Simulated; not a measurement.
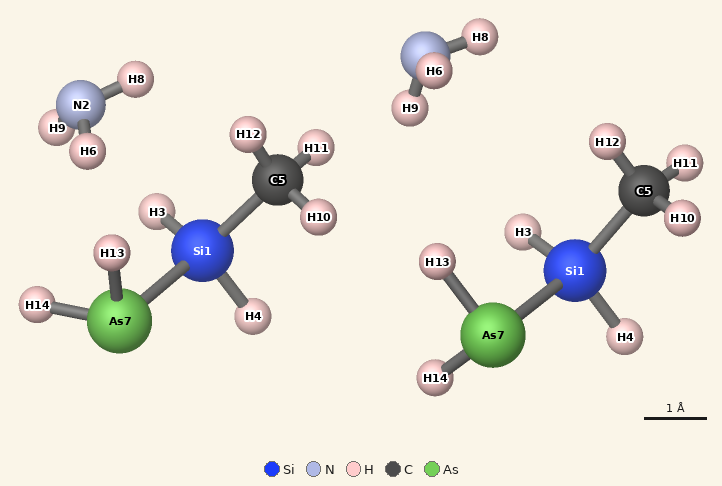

Two geometries of CH$_{10}$AsNSi, drawn at one scale. One is the start of a relaxation, the other its converged end. Style: ball-and-stick. Shown face on.

All numbers below come from an electronic-structure code, RHF/def2-SVP. Set-up: no spin polarisation; force threshold 0.03 eV/Å; at most 50 steps.

**Which geometry has the lower energy?**

The right one is the relaxed one. The run was meant to prepare an end point of a later path (reaction) calculation, from a guessed geometry; whether the relaxed structure still is that end point isn't judged here. The energy falls by 9.07 kcal/mol in 22 accepted moves (24 points after the start). Largest force component: 0.92 eV/Å at the start, 0.029 eV/Å at the end. The line search rejected the trial steps at points 7, 10 of the run, counted from 0. The largest move after the best rigid fit is that of H6, 1.39 Å. By element the largest moves are H 1.39 Å, N 0.84 Å, Si 0.37 Å, As 0.35 Å, C 0.21 Å. Near-neighbour distances that change, for instance: Si1–As7 2.330 → 2.390 Å, Si1–H3 1.475 → 1.483 Å, N2–H8 1.001 → 1.005 Å, Si1–H4 1.487 → 1.483 Å. Among the angles between lasting bonds that change: H4–Si1–C5 106.3° → 110.7°, H3–Si1–C5 114.5° → 110.3°, H3–Si1–H4 105.1° → 108.1°. Among other motions, groups turn about Si1–As7 by about 40°. The run took 70 s on 2 threads of Arm Neoverse V1 (shared host), peak memory 0.31 GiB.
